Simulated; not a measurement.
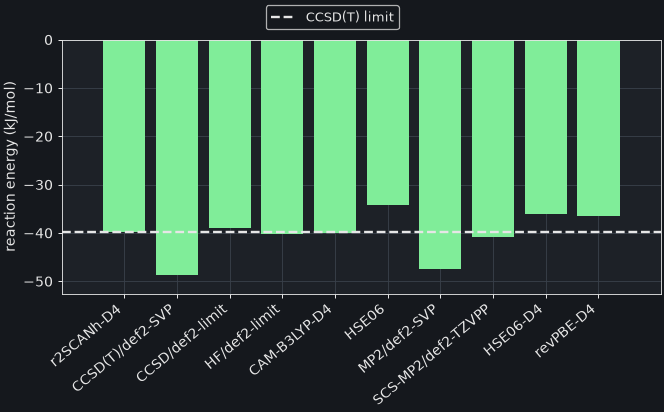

Electronic reaction energy of CH₇BN₂O (COB(N)N) + CH₄O (CO) → C₂H₈BNO₂ (COB(N)OC) + NH₃ (N) (SMILES in brackets) at several levels (functionals in def2-TZVPP unless a basis is named), isolated molecules at PBE0-D4 triple-zeta geometries, minima by their frequencies, no zero-point or thermal terms. The line is frozen-core CCSD(T) at the basis limit (MP2 extrapolated from triple and quadruple zeta, plus CCSD(T) less MP2 in a smaller set). No dispersion term is added to HSE06. The distance of CCSD(T)/def2-SVP, MP2/def2-SVP and SCS-MP2/def2-TZVPP to the limit includes basis error.

Which level comes closest to the line (CCSD(T) limit), and which misses most?

Closest r2SCANh-D4 (−39.9 kJ/mol), against −39.8 kJ/mol; farthest CCSD(T)/def2-SVP (−48.6 kJ/mol).

What range do the values span, the line included?

From −48.6 kJ/mol (CCSD(T)/def2-SVP) to −34.3 kJ/mol (HSE06).

Known limits of this run: one conformer of each flexible molecule.
